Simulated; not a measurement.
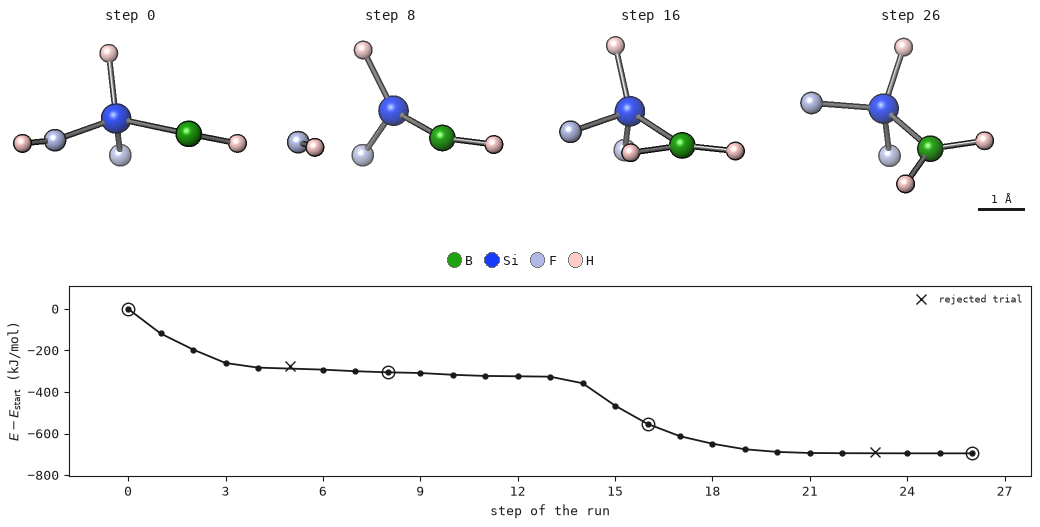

Frames of a relaxation of BSiH₃F₂, marked on the history of the run. The picture is a ball-and-stick view, seen from a free direction.

Level of theory: RKS PBE-D4/def2-SVP. (force threshold 0.03 eV/Å; at most 250 steps)

Describe the path.

Answer. An H atom moves most after the best rigid fit: 2.55 Å. Largest moves by element: H 2.55 Å, F 1.14 Å, B 0.91 Å, Si 0.44 Å. Among the contacts that change: B–H 3.674 → 1.214 Å, F–H 0.910 → 3.320 Å, F–Si 1.594 → 1.636 Å, B–H 1.194 → 1.215 Å. New bonds form, among them: B–H (3.67 → 1.21 Å). Bonds break, among them: F–H (0.91 → 3.32 Å). Among the angles between lasting bonds that change: B–Si–F 111.5° → 104.5°, B–Si–H 112.5° → 118.5°. Among other motions, groups turn about B–Si by about 55°. Over 24 accepted moves (26 points after the start) the energy falls by 695.5 kJ/mol. Largest force component: 9.4 eV/Å at the start, 0.012 eV/Å at the end. The line search rejected the trial steps at points 5, 23 of the run, counted from 0. Cost: 12 s on 2 threads of AMD EPYC 9R45 96-Core, with other jobs on the host. From step 0 to 8: an H atom moves most (0.77 Å), energy −305.4 kJ/mol. From step 8 to 16: an H atom moves most (1.22 Å), energy −248.2 kJ/mol. From step 16 to 26: an H atom moves most (1.01 Å), energy −141.9 kJ/mol.

```json
{"step": "0", "E − E(0), kJ/mol": "0.00", "largest force component, eV/Å": "9.3551", "note": ""}
{"step": "1", "E − E(0), kJ/mol": "-118.50", "largest force component, eV/Å": "5.2178", "note": ""}
{"step": "2", "E − E(0), kJ/mol": "-195.69", "largest force component, eV/Å": "2.7280", "note": ""}
{"step": "3", "E − E(0), kJ/mol": "-260.59", "largest force component, eV/Å": "1.3215", "note": ""}
{"step": "4", "E − E(0), kJ/mol": "-282.74", "largest force component, eV/Å": "0.8815", "note": ""}
{"step": "5", "E − E(0), kJ/mol": "-275.62", "largest force component, eV/Å": "3.0204", "note": "rejected"}
{"step": "6", "E − E(0), kJ/mol": "-292.46", "largest force component, eV/Å": "0.7722", "note": ""}
{"step": "7", "E − E(0), kJ/mol": "-300.17", "largest force component, eV/Å": "0.4492", "note": ""}
{"step": "8", "E − E(0), kJ/mol": "-305.41", "largest force component, eV/Å": "0.3825", "note": ""}
{"step": "9", "E − E(0), kJ/mol": "-308.77", "largest force component, eV/Å": "1.1155", "note": ""}
{"step": "10", "E − E(0), kJ/mol": "-317.19", "largest force component, eV/Å": "0.5734", "note": ""}
{"step": "11", "E − E(0), kJ/mol": "-322.93", "largest force component, eV/Å": "0.2134", "note": ""}
{"step": "12", "E − E(0), kJ/mol": "-324.47", "largest force component, eV/Å": "0.2903", "note": ""}
{"step": "13", "E − E(0), kJ/mol": "-326.45", "largest force component, eV/Å": "0.3110", "note": ""}
{"step": "14", "E − E(0), kJ/mol": "-358.02", "largest force component, eV/Å": "2.0675", "note": ""}
{"step": "15", "E − E(0), kJ/mol": "-465.63", "largest force component, eV/Å": "3.1654", "note": ""}
{"step": "16", "E − E(0), kJ/mol": "-553.59", "largest force component, eV/Å": "2.5633", "note": ""}
{"step": "17", "E − E(0), kJ/mol": "-613.07", "largest force component, eV/Å": "1.9124", "note": ""}
{"step": "18", "E − E(0), kJ/mol": "-649.20", "largest force component, eV/Å": "1.2280", "note": ""}
{"step": "19", "E − E(0), kJ/mol": "-675.85", "largest force component, eV/Å": "0.6134", "note": ""}
{"step": "20", "E − E(0), kJ/mol": "-688.63", "largest force component, eV/Å": "0.2587", "note": ""}
{"step": "21", "E − E(0), kJ/mol": "-693.78", "largest force component, eV/Å": "0.3173", "note": ""}
{"step": "22", "E − E(0), kJ/mol": "-694.76", "largest force component, eV/Å": "0.2412", "note": ""}
{"step": "23", "E − E(0), kJ/mol": "-690.62", "largest force component, eV/Å": "0.6150", "note": "rejected"}
{"step": "24", "E − E(0), kJ/mol": "-695.38", "largest force component, eV/Å": "0.0670", "note": ""}
{"step": "25", "E − E(0), kJ/mol": "-695.48", "largest force component, eV/Å": "0.0457", "note": ""}
{"step": "26", "E − E(0), kJ/mol": "-695.50", "largest force component, eV/Å": "0.0122", "note": ""}
```
